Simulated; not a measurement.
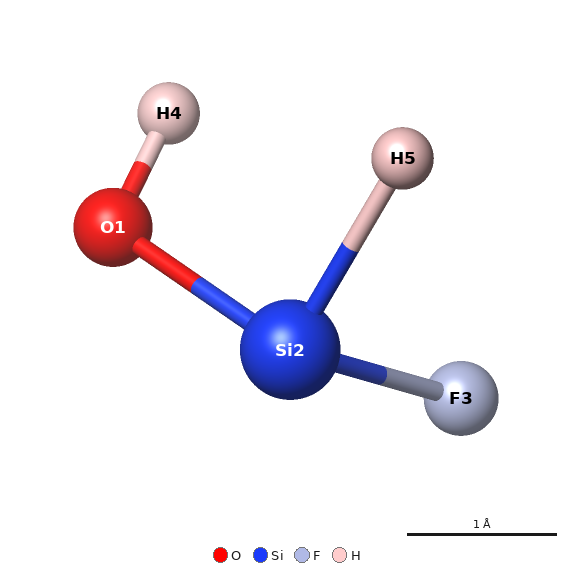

State: charge −1, singlet. The computed structure is the end point of a PBE0-D4/def2-TZVPD optimisation. No frequency run is at hand to confirm it as a minimum.

Estimate the angles Si2–O1–H4, O1–Si2–F3, O1–Si2–H5, F3–Si2–H5.

```csv
angle,degrees
Si2–O1–H4,111.4
O1–Si2–F3,99.5
O1–Si2–H5,97.2
F3–Si2–H5,94.0
```

A run of the PBE0-D4/def2-TZVPD calculation behind this (5 atoms in its input) took 19 s on 2 threads of Intel Xeon Platinum 8259CL. The host was shared, so the time is rough. The program was a development build.
